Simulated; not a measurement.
# Cd3SeS2: a closer look at a trial structure

This session takes a relaxed cell of Cd3SeS2 and sets out to see whether it has a gap, which orbitals make up the states near it and how charge is shared, tighten the relaxation and compute its phonons.

Computed with an electronic-structure code (DFT PBE, scalar-relativistic, plane waves, PAW, unless a step's input says otherwise).

1 further run of the same task is left out (it didn't finish).

### 1 The starting structure

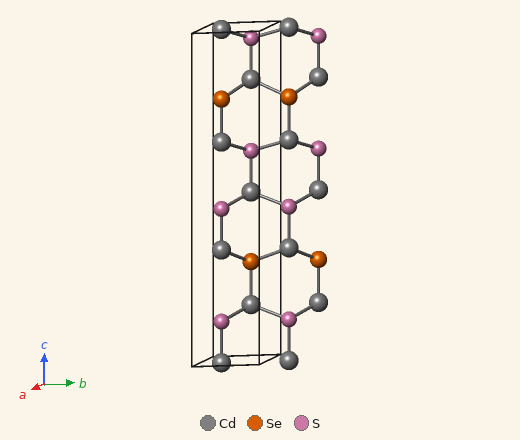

Start, viewed slightly off an axis; cadmium grey, selenium orange, sulfur pink. 1×2×1 cells are drawn. Atoms on the faces are drawn again on the opposite ones.

Structure file:

```cif
data_structure
_symmetry_space_group_name_H-M 'P 1'
_symmetry_Int_Tables_number 1
_cell_length_a 4.2570
_cell_length_b 4.2570
_cell_length_c 20.8231
_cell_angle_alpha 90.000
_cell_angle_beta 90.000
_cell_angle_gamma 120.000
_cell_volume 326.80
loop_
_atom_site_label
_atom_site_type_symbol
_atom_site_fract_x
_atom_site_fract_y
_atom_site_fract_z
_atom_site_occupancy
Cd1 Cd 0.66667 0.33333 0.99978 1
Cd2 Cd 0.66667 0.33333 0.33800 1
Cd3 Cd 0.66667 0.33333 0.66179 1
Cd4 Cd 0.33333 0.66667 0.16179 1
Cd5 Cd 0.33333 0.66667 0.49978 1
Cd6 Cd 0.33333 0.66667 0.83800 1
Se1 Se 0.66667 0.33333 0.79076 1
Se2 Se 0.33333 0.66667 0.29076 1
S1 S 0.66667 0.33333 0.12336 1
S2 S 0.66667 0.33333 0.46130 1
S3 S 0.33333 0.66667 0.62336 1
S4 S 0.33333 0.66667 0.96130 1
```

The cell was relaxed beforehand at this level, from a generated guess; it needn't be the stable form of this composition. At a tolerance of 0.02 Å it has space group P6_3mc (No. 186); it has 27.23 Å³/atom, an uncorrected energy of -0.64 eV/atom over the elements.

### 2 Electronic structure at the relaxed geometry

The input, input.yaml:

```yaml
crystal:
  lattice:
    - [4.2570224386, 0.0, 0.0]
    - [-2.1285112193, 3.6866895763, 0.0]
    - [0.0, 0.0, 20.8231222513]
  atoms:
    - { symbol: Cd, position: [0.6666666667, 0.3333333333, 0.999784715] }
    - { symbol: Cd, position: [0.6666666667, 0.3333333333, 0.3380024472] }
    - { symbol: Cd, position: [0.6666666667, 0.3333333333, 0.6617888584] }
    - { symbol: Cd, position: [0.3333333333, 0.6666666667, 0.1617888584] }
    - { symbol: Cd, position: [0.3333333333, 0.6666666667, 0.499784715] }
    - { symbol: Cd, position: [0.3333333333, 0.6666666667, 0.8380024472] }
    - { symbol: Se, position: [0.6666666667, 0.3333333333, 0.790764144] }
    - { symbol: Se, position: [0.3333333333, 0.6666666667, 0.290764144] }
    - { symbol: S, position: [0.6666666667, 0.3333333333, 0.1233557794] }
    - { symbol: S, position: [0.6666666667, 0.3333333333, 0.4613040559] }
    - { symbol: S, position: [0.3333333333, 0.6666666667, 0.6233557794] }
    - { symbol: S, position: [0.3333333333, 0.6666666667, 0.9613040559] }
basis:
  ecutwfc: 420
kpoints:
  mp_grid: { grid: [6, 6, 2] }
  band_path:
    path:
      - [[0.0, 0.0, 0.0], [0.5, 0.0, 0.0], [0.33333333, 0.33333333, 0.0], [0.0, 0.0, 0.0], [0.0, 0.0, 0.5], [0.5, 0.0, 0.5], [0.33333333, 0.33333333, 0.5], [0.0, 0.0, 0.5]]
      - [[0.5, 0.0, 0.5], [0.5, 0.0, 0.0]]
      - [[0.33333333, 0.33333333, 0.5], [0.33333333, 0.33333333, 0.0]]
    npoints: 10
hamiltonian:
  xc: pbe
scf:
  occupations: { method: gaussian, width: 0.02 }
  n_extra_bands: 30
output:
  forces: true
  stress: true
  eigenvalues: true
  populations: true
  dos: { projected: true, de: 0.02, nscf_kmesh: { grid: [9, 9, 3] } }
  bader: false
  write_density: true
  write_potential: true
  elf: true
  volumetric_format: npy
```

Launch:

```
$ dft run input.yaml --threads 1 --pin off --max-ram 2560MiB --backend cpu --events-out ev --progress --plain --runs-dir out
```

Log:

```text
Warning: RAYON_NUM_THREADS=1 ignored (pool sized by the plan → 1); use --threads N
scf.n_extra_bands = 30 over 88 filled bands (N_el = 176.0): the run solves 118 bands
Engine: dft, x86_64-unknown-linux-gnu
Pseudopotentials: kind: paw
Pseudopotential: Cd, paw, valence charge 20, recommended cutoff 420 eV (normal), Cd.paw
Pseudopotential: Se, paw, valence charge 16, recommended cutoff 420 eV (normal), Se.paw
Pseudopotential: S, paw, valence charge 6, recommended cutoff 420 eV (normal), S.paw
Functional definition: PBE
  parameter kappa = 0.804
  parameter beta = 0.06672455060314922
  exchange = pbe_x(kappa = kappa, mu = beta*pi^2/3)
  correlation = pbe_c(beta = beta)
Crystal: 12 atoms, lattice volume = 326.805 Å³
Basis set: ecut = 420 eV, 6351 PW (Γ), exchange–correlation on 60×60×288 points (8 copies of the dense FFT grid, shifted against one another)
Bands: 118, of which v1, the nominal top of the filled ones, is band 88 counted from 1 (87 counted from 0)
Symmetry: 12 space group operations
Space group: P63mc (ITA 186), of the structure as read, at distance tolerance 6.9e-5 Å
k-points: 14 of 72
Non-local potential: Cd, projectors of the file, l = 0: 3, l = 1: 2, l = 2: 2, l = 3: 1
Non-local potential: Se, projectors of the file, l = 0: 2, l = 1: 2, l = 2: 3, l = 3: 1
Non-local potential: S, projectors of the file, l = 0: 2, l = 1: 2, l = 2: 2
PAW form: soft (Blöchl's): semilocal exchange-correlation on the pseudo side does not see the compensation charge
PAW one-centre angular grid: Cd, 590 points (default); XC on 64 Gauss nodes
PAW one-centre angular grid: Se, 590 points (default); XC on 64 Gauss nodes
PAW one-centre angular grid: S, 110 points (default); XC on 64 Gauss nodes
Initial density: superposition of atomic densities (neutral atoms: chi_scale 0, normalization atom), corrected by the library's trained network
Initial wavefunctions: pseudopotential atomic-orbital guess
Functional: x = pbe(κ = 0.804, μ = 0.2195149727645171), c = pbe(β = 0.06672455060314922)
SCF iter   1: F=—  HF=-64080.822275 eV  |F-HF|=—  |Δ(HF+E_count)|=         —  Δρ=7.55e-4  dr2=4.53e-3  ethr=1.77e-3  ⟨swp⟩=6.0  Hψ=6253  notcnv=0  defer=83
preconditioner: auto → Resta (q_TF=auto, 2.461 Å⁻¹)  ε∞=3.8  [insulator: Δε(μ)=0.702 eV  Ē_g=12.858 eV  σ=0.020 eV  W_gap=1.00  n_scr=82 (ndim 8)  ℏωp=21.3 eV  f_vac=0.170  D(μ)=0.00/eV (n_scr^D=0)  ε∞_Penn≈3.8]
SCF iter   2: F=—  HF=-64080.825070 eV  |F-HF|=—  |Δ(HF+E_count)|=   2.80e-3  Δρ=3.92e-4  dr2=9.38e-4  ethr=2.58e-6  ⟨swp⟩=2.0  Hψ=2683  notcnv=0  defer=276
SCF iter   3: F=—  HF=-64080.825154 eV  |F-HF|=—  |Δ(HF+E_count)|=   8.40e-5  Δρ=1.46e-4  dr2=9.31e-5  ethr=5.33e-7  ⟨swp⟩=2.0  Hψ=2217  notcnv=0  defer=276
SCF iter   4: F=—  HF=-64080.824616 eV  |F-HF|=—  |Δ(HF+E_count)|=   5.38e-4  Δρ=6.68e-5  dr2=2.00e-5  ethr=5.29e-8  ⟨swp⟩=2.0  Hψ=2044  notcnv=0  defer=276
SCF iter   5: F=—  HF=-64080.824637 eV  |F-HF|=—  |Δ(HF+E_count)|=   2.09e-5  Δρ=2.07e-5  dr2=2.13e-6  ethr=1.14e-8  ⟨swp⟩=2.0  Hψ=2073  notcnv=0  defer=276
SCF iter   6: F=—  HF=-64080.824638 eV  |F-HF|=—  |Δ(HF+E_count)|=   9.13e-7  Δρ=7.60e-6  dr2=2.09e-7  ethr=1.21e-9  ⟨swp⟩=2.0  Hψ=2217  notcnv=0  defer=276
SCF iter   7: F=-64080.824638 eV  HF=-64080.824638 eV  |F-HF|=4.50e-8  |Δ(HF+E_count)|=   3.01e-7  Δρ=2.73e-6  dr2=3.62e-8  ethr=5.68e-11  ⟨swp⟩=15.3  Hψ=12132  notcnv=0
SCF 1 converged in 7 iterations: F = -64080.824638 eV  dr2 = 3.62e-8
NSCF: frozen V_eff on 93 k-points
NSCF: frozen V_eff on 24 k-points
SCF converged after 7 iterations
Free energy (F): -64080.824638 eV
Harris-Foulkes:  -64080.824638 eV  (|F-HF|=4.50e-8)
Internal energy: -64080.824638 eV  (E = F + TS)
E sigma→0 (E₀):  -64080.824638 eV
Fermi energy:    6.956060 eV
--- Per-component energies (eV) ---
  E_band       = -3907.161168
  E_kinetic    = 3688.929097
  E_local      = -30125.390652  (includes V_loc(G=0)·N_el)
  E_nonlocal   = -875.563409
  E_hartree    = 14051.203403
  E_xc         = -1654.603094
  E_vxc        = -1872.103114  (∫ρ·V_xc dr)
  E_paw        = -30725.390933  (= ΣΔE_a)
  E_vpaw       = -2825.460579  (= ΣTr[D̂ρ^β])
  E_aug_tail   = -0.001140  (compensation charges beyond the density's cutoff)
  E_ewald      = -18440.007911
  E_smearing   = -0.000000  (= −TS)
  E_closure    = -0.000000  (closes the sum)
  Σ components = -64080.824638   (vs F -64080.824638, Δ=0.00e0)
--- Forces (eV/Å), atoms counted from 1 ---
  atom   1  Cd     0.00000000    -0.00000000    -0.00164841
  atom   2  Cd     0.00000000    -0.00000000    -0.00172392
  atom   3  Cd     0.00000000    -0.00000000    -0.00205850
  atom   4  Cd     0.00000000     0.00000000    -0.00205850
  atom   5  Cd    -0.00000000     0.00000000    -0.00164841
  atom   6  Cd    -0.00000000     0.00000000    -0.00172392
  atom   7  Se     0.00000000    -0.00000000     0.00133240
  atom   8  Se     0.00000000     0.00000000     0.00133240
  atom   9  S      0.00000000    -0.00000000     0.00334367
  atom  10  S      0.00000000    -0.00000000     0.00077423
  atom  11  S      0.00000000     0.00000000     0.00334367
  atom  12  S      0.00000000     0.00000000     0.00077423
  max |Σ_I F_I| component: 3.89e-5 eV/Å
--- Stress (GPa, compression-positive) ---
       -0.002810       0.000000      -0.000000
       -0.000000      -0.002810      -0.000000
       -0.000000       0.000000       0.008698
  P = ⅓ Tr σ = 0.0010 GPa (0.010 kbar)
--- Band table (eV; the first three rows and the last of 14) ---
  k-point 0: bands = ["-94.9390", "-94.9390", "-94.9344", "-94.9344", "-94.8452", "-94.8452", "-56.0188", "-56.0188", "-56.0061", "-56.0061", "-56.0058", "-56.0058", "-56.0058", "-56.0058", "-56.0051", "-56.0051", "-56.0051", "-56.0051", "-55.9195", "-55.9195", "-55.9195", "-55.9195", "-55.9068", "-55.9068", "-39.8623", "-39.8623", "-39.8569", "-39.8569", "-39.8569", "-39.8569", "-39.8451", "-39.8451", "-39.8451", "-39.8451", "-5.7313", "-5.6488", "-5.6249", "-5.4672", "-5.4316", "-5.3577", "-1.2157", "-1.2157", "-1.2140", "-1.2140", "-1.1990", "-1.1825", "-1.1825", "-1.1778", "-1.1778", "-1.1452", "-1.0847", "-1.0724", "-1.0724", "-1.0694", "-1.0694", "-0.8728", "-0.8728", "-0.8649", "-0.8649", "-0.8339", "-0.8339", "-0.8304", "-0.8248", "-0.8248", "-0.7821", "-0.7578", "-0.7578", "-0.7566", "-0.7566", "-0.5054", "2.3295", "3.1318", "3.2346", "4.8206", "4.9501", "5.6356", "5.6356", "5.6956", "5.6956", "5.9440", "5.9440", "6.0489", "6.0489", "6.3560", "6.5450", "6.5450", "6.5910", "6.5910", "7.3207", "8.5345", "8.5925", "8.9280", "9.0419", "9.2307", "12.1752", "12.5512", "12.6782", "12.6782", "12.7696", "12.7696", "12.7713", "12.8850", "12.8850", "13.0531", "13.1044", "13.2771", "13.2771", "13.4077", "13.4077", "13.7694", "13.7694", "13.9416", "16.0791", "16.0791", "16.4728", "16.6477", "16.7157", "16.7815"]
  k-point 1: bands = ["-94.9390", "-94.9390", "-94.9344", "-94.9344", "-94.8452", "-94.8452", "-56.0188", "-56.0188", "-56.0061", "-56.0061", "-56.0059", "-56.0059", "-56.0059", "-56.0059", "-56.0051", "-56.0051", "-56.0051", "-56.0051", "-55.9195", "-55.9195", "-55.9195", "-55.9195", "-55.9068", "-55.9068", "-39.8623", "-39.8623", "-39.8569", "-39.8569", "-39.8569", "-39.8569", "-39.8451", "-39.8451", "-39.8451", "-39.8451", "-5.7064", "-5.7064", "-5.5433", "-5.5433", "-5.3811", "-5.3811", "-1.2149", "-1.2149", "-1.2149", "-1.2149", "-1.1823", "-1.1823", "-1.1801", "-1.1801", "-1.1801", "-1.1801", "-1.0709", "-1.0709", "-1.0709", "-1.0709", "-0.9892", "-0.9892", "-0.8693", "-0.8693", "-0.8693", "-0.8693", "-0.8289", "-0.8289", "-0.8289", "-0.8289", "-0.7572", "-0.7572", "-0.7572", "-0.7572", "-0.6030", "-0.6030", "2.5696", "2.5696", "3.9933", "3.9933", "5.6616", "5.6616", "5.6616", "5.6616", "5.7755", "5.7755", "5.9991", "5.9991", "5.9991", "5.9991", "6.5693", "6.5693", "6.5693", "6.5693", "7.8665", "7.8665", "8.8743", "8.8743", "9.1603", "9.1603", "12.3427", "12.3427", "12.7062", "12.7062", "12.7062", "12.7062", "12.8016", "12.8016", "13.0461", "13.0461", "13.0461", "13.0461", "13.6402", "13.6402", "13.6402", "13.6402", "13.6410", "13.6410", "16.2799", "16.2799", "16.2799", "16.2799", "16.4802", "16.4802"]
  k-point 2: bands = ["-94.9389", "-94.9389", "-94.9344", "-94.9344", "-94.8452", "-94.8452", "-56.0188", "-56.0188", "-56.0061", "-56.0061", "-56.0059", "-56.0059", "-56.0059", "-56.0059", "-56.0051", "-56.0051", "-56.0051", "-56.0051", "-55.9195", "-55.9195", "-55.9195", "-55.9195", "-55.9068", "-55.9068", "-39.8623", "-39.8623", "-39.8570", "-39.8570", "-39.8569", "-39.8569", "-39.8451", "-39.8451", "-39.8451", "-39.8451", "-5.6497", "-5.5764", "-5.5545", "-5.4166", "-5.3856", "-5.3222", "-1.1835", "-1.1819", "-1.1779", "-1.1776", "-1.1505", "-1.1462", "-1.1429", "-1.1369", "-1.1352", "-1.1001", "-1.0528", "-1.0380", "-1.0340", "-1.0313", "-1.0185", "-0.9008", "-0.8888", "-0.8709", "-0.8638", "-0.8631", "-0.8405", "-0.8307", "-0.8213", "-0.8147", "-0.7774", "-0.7548", "-0.7524", "-0.7138", "-0.6697", "-0.4545", "2.4910", "3.1667", "3.2350", "4.4041", "4.4294", "4.8144", "4.9898", "5.0579", "5.3589", "5.4071", "5.4365", "5.7017", "5.7450", "5.8478", "5.9022", "6.1838", "6.3148", "6.3866", "8.4926", "9.2149", "9.2415", "9.7264", "9.8848", "10.0862", "11.8603", "11.9046", "12.0103", "12.0782", "12.1638", "12.8807", "12.9870", "13.0268", "13.1253", "13.1998", "13.2879", "13.5584", "13.6187", "13.6840", "13.7804", "13.7846", "13.9189", "14.3136", "14.9865", "15.8535", "15.9210", "15.9990", "16.5104", "16.6650"]
  k-point 13: bands = ["-94.9389", "-94.9389", "-94.9344", "-94.9344", "-94.8452", "-94.8452", "-56.0188", "-56.0188", "-56.0061", "-56.0061", "-56.0061", "-56.0061", "-56.0060", "-56.0060", "-56.0053", "-56.0053", "-56.0052", "-56.0052", "-55.9197", "-55.9197", "-55.9197", "-55.9197", "-55.9067", "-55.9067", "-39.8622", "-39.8622", "-39.8570", "-39.8570", "-39.8569", "-39.8569", "-39.8451", "-39.8451", "-39.8451", "-39.8451", "-5.2887", "-5.2887", "-5.2801", "-5.2801", "-5.2601", "-5.2601", "-1.1298", "-1.1298", "-1.0607", "-1.0607", "-1.0293", "-1.0293", "-1.0293", "-1.0293", "-0.9899", "-0.9899", "-0.9454", "-0.9454", "-0.8833", "-0.8833", "-0.8707", "-0.8707", "-0.8638", "-0.8638", "-0.8407", "-0.8407", "-0.8067", "-0.8067", "-0.7777", "-0.7777", "-0.3955", "-0.3955", "-0.3812", "-0.3812", "-0.3719", "-0.3719", "2.5861", "2.5861", "2.7537", "2.7537", "2.9139", "2.9139", "3.6392", "3.6392", "4.1965", "4.1965", "4.8292", "4.8292", "4.8390", "4.8390", "4.9299", "4.9299", "5.4279", "5.4279", "10.4908", "10.4908", "10.9223", "10.9223", "11.1395", "11.1395", "11.2032", "11.2032", "12.4074", "12.4074", "12.5935", "12.5935", "13.0409", "13.0409", "13.3556", "13.3556", "13.5318", "13.5318", "15.0271", "15.0271", "15.1253", "15.1253", "15.4774", "15.4774", "15.6382", "15.6382", "15.6889", "15.6889", "16.5969", "16.5969"]
--- Löwdin populations: 12 sites ---
  site symbol       q [e]
     0     Cd     18.7429
     1     Cd     18.7670
     2     Cd     18.7498
     3     Cd     18.7498
     4     Cd     18.7429
     5     Cd     18.7670
     6     Se     17.0415
     7     Se     17.0415
     8      S      7.0665
     9      S      7.0692
    10      S      7.0665
    11      S      7.0692
  spilling = 0.006400 (of n_electrons = 176.000000)
```

Run time: 2.6 min. Hardware: 1 thread of AMD EPYC 9R45 (Zen 5), shared host; peak memory 1.9 GiB.

Per atom:

```tsv
atom	Löwdin electrons
Cd1	18.74
Cd2	18.77
Cd3	18.75
Cd4	18.75
Cd5	18.74
Cd6	18.77
Se7	17.04
Se8	17.04
S9	7.07
S10	7.07
S11	7.07
S12	7.07
```

The Löwdin counts miss 1.13 of the 176 electrons, which the atomic orbitals do not span, so they are no charges.

From bands.tsv, the levels nearest the gap at the path's corners, in eV from the valence-band top:

```
point  band 85  band 86  band 87  band 88  band 89  band 90  band 91  band 92
    Γ    -0.05    -0.05     0.00     0.00     0.73     1.94     2.00     2.34
    M    -1.27    -1.08    -0.89    -0.76     2.85     2.88     3.24     3.41
    K    -1.45    -1.45    -1.26    -1.26     4.08     4.08     4.09     4.09
    Γ    -0.05    -0.05     0.00     0.00     0.73     1.94     2.00     2.34
    A    -0.02    -0.02    -0.02    -0.02     1.27     1.27     2.28     2.28
    L    -1.22    -1.22    -0.81    -0.81     3.04     3.04     3.09     3.09
    H    -1.66    -1.66    -1.16    -1.16     3.90     3.90     4.33     4.33
    A    -0.02    -0.02    -0.02    -0.02     1.27     1.27     2.28     2.28
    L    -1.22    -1.22    -0.81    -0.81     3.04     3.04     3.09     3.09
    M    -1.27    -1.08    -0.89    -0.76     2.85     2.88     3.24     3.41
    H    -1.66    -1.66    -1.16    -1.16     3.90     3.90     4.33     4.33
    K    -1.45    -1.45    -1.26    -1.26     4.08     4.08     4.09     4.09
```

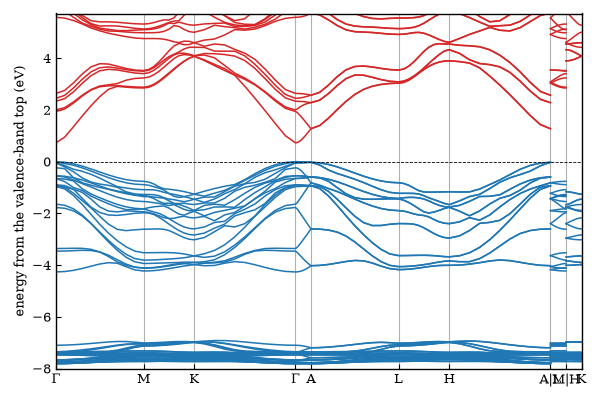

Bands along the path; filled bands blue, empty bands red. Deeper bands lie below the window drawn.

Counts of states by energy window (eV from the valence-band top), total and by projection:

```csv
from,to,total,Cd 5s,Cd 4d,Se 4p,S 3p
-7,-6,2.03,0.01,1.84,0.00,0.01
-6,-5,0.00,0.00,0.00,0.00,0.00
-5,-4,1.64,0.52,0.03,0.21,0.86
-4,-3,8.17,2.36,0.30,1.65,3.49
-3,-2,6.42,0.44,0.27,1.31,4.02
-2,-1,13.73,0.18,0.64,3.61,8.69
-1,0,6.02,0.03,0.33,2.97,2.50
0,1,0.01,0.00,0.00,0.01,0.00
1,2,0.25,0.14,0.00,0.02,0.04
2,3,2.03,1.07,0.01,0.14,0.36
3,4,7.86,3.55,0.01,0.63,1.24
4,5,3.27,0.94,0.01,0.23,0.41
5,6,10.10,0.82,0.02,0.29,0.49
```

Below -7 eV lie 138 or so more states.

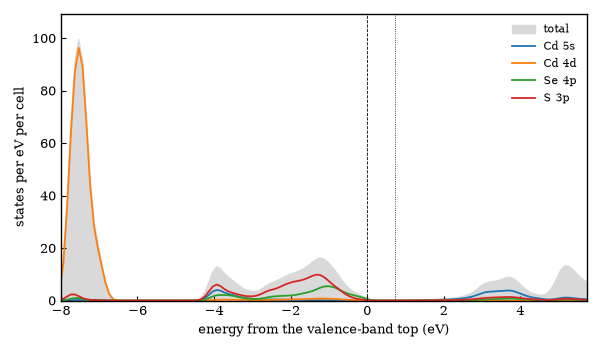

Total and projected density of states, smoothed over about 0.40 eV. The dotted line marks the lowest empty level found on the path.

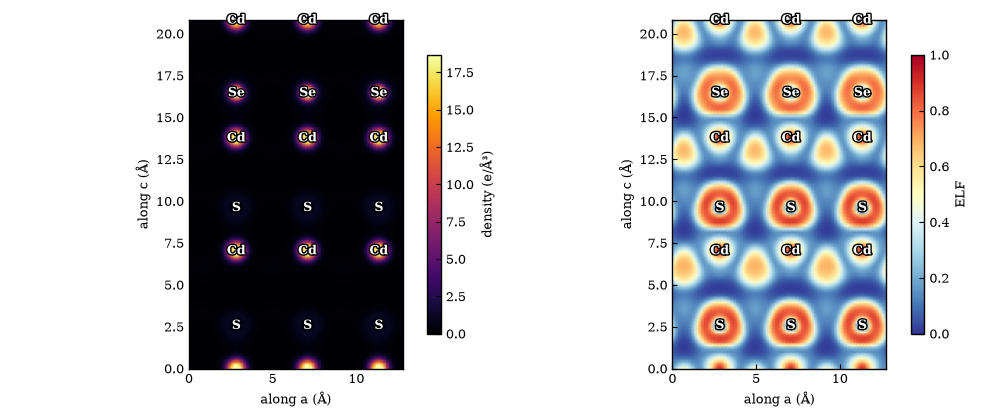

Density (left) and ELF (right) in a lattice plane of the grid's cell (edges 4.26 and 20.82 Å, at 0.333 of the third edge), which holds Cd and Se and S. Only atoms in the plane are labelled; the density scale stops at 18.68 e/Å³. Both are smooth fields of the valence electrons: close to the nuclei they are not physical.

The highest ELF values outside the cores: 0.89 in the shell around S, 0.8 Å from S; 0.82 in the shell around Se, 0.8 Å from Se.

[end of part 1 of 3]
